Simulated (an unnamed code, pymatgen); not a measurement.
## Indexing a powder pattern

A single-phase powder gives the lines below with Cu Kα (mean) X-rays, λ = 1.54184 Å. Its formula is Mn4Zn.

Calculated pattern (pymatgen): kinematic powder X-ray diffraction, neutral independent atoms without anomalous dispersion, Lorentz-polarisation factor of an unpolarised beam without monochromator, no thermal factor. In this Laue class inequivalent planes fall at the same angle; a line is named by one strong member, which may differ between radiations. Listed are lines of intensity 1 or more between 5° and 80°.

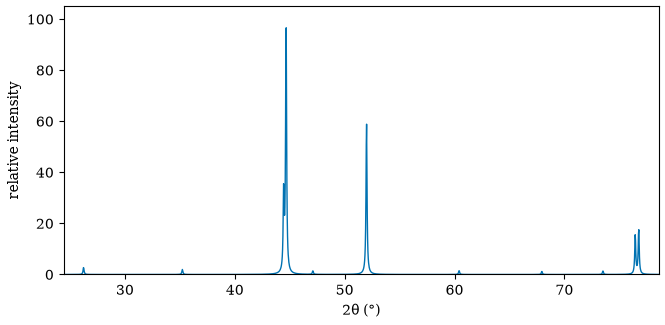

```csv
2θ (°),I
26.234,2.8
35.226,2.0
44.449,31.3
44.667,100.0
47.103,1.4
51.988,59.9
60.413,1.5
67.946,1.2
73.506,1.4
76.448,15.3
76.763,17.6
```

Q: What are the crystal system, the lattice parameters and the possible space groups?

A cell with hexagonal axes accounts for every line: 1/d² = 4(h² + hk + k²)/(3a²) + l²/c². Least squares over the listed lines gives 4/(3a²) = 0.216220 and 1/c² = 0.001070 Å⁻².

| 2θ (°) | 1/d² obs | hkl | 1/d² calc |
| --- | --- | --- | --- |
| 26.234 | 0.08666 | 009 | 0.08666 |
| 35.226 | 0.15406 | 0 0 12 | 0.15406 |
| 44.449 | 0.24072 | 0 0 15 | 0.24072 |
| 44.667 | 0.24296 | 015 | 0.24297 |
| 47.103 | 0.26864 | 107 | 0.26864 |
| 51.988 | 0.32321 | 1 0 10 | 0.32321 |
| 60.413 | 0.42591 | 0 1 14 | 0.42591 |
| 67.946 | 0.52541 | 0 1 17 | 0.52541 |
| 73.506 | 0.60244 | 1 0 19 | 0.60244 |
| 76.448 | 0.64416 | 0 1 20 | 0.64416 |
| 76.763 | 0.64866 | 110 | 0.64866 |

Cell: a = 2.4833 Å, c = 30.5729 Å; volume 163.3 Å³.

All indices obey -h+k+l=3n, so the lattice is rhombohedrally centred (R). The space group sets no further condition on zones or rows. Absences alone leave R3, R-3, R32, R3m and R-3m; intensities must choose among them.

In the model, 3 formula units of Mn4Zn fill the cell, 10.9 Å³ a site, density 8.70 g/cm³.

The pattern was computed from this structure, Mn4Zn, R-3m (no. 166):

| site | atom | x | y | z |
| --- | --- | --- | --- | --- |
| 3a | Zn | 0 | 0 | 0 |
| 6c | Mn | 2/3 | 1/3 | 0.7384 |
| 6c | Mn | 0 | 0 | 0.7995 |

A made-up structure: cell and coordinates come from a PBEsol relaxation of a made-up starting structure.

What the underlying runs cost (Mn4Zn), all on 4 threads of Arm Neoverse V2, shared host:

| program | run | level | atoms | k-mesh | cutoff | wall time |
| --- | --- | --- | --- | --- | --- | --- |
| pymatgen | X-ray powder pattern | – | – | – | – | 1.1 s |
| unnamed code | cell relaxation | PBEsol, spin-polarised | 5 | 12×12×12 | 420 eV | 3.3 min |

[Logs are printed without paths, hosts, clocks, repeated set-up lines and the standing remarks that a program may print on its own settings, such as how far it seeks lower states.]

[A formula made up here can match a known compound.]
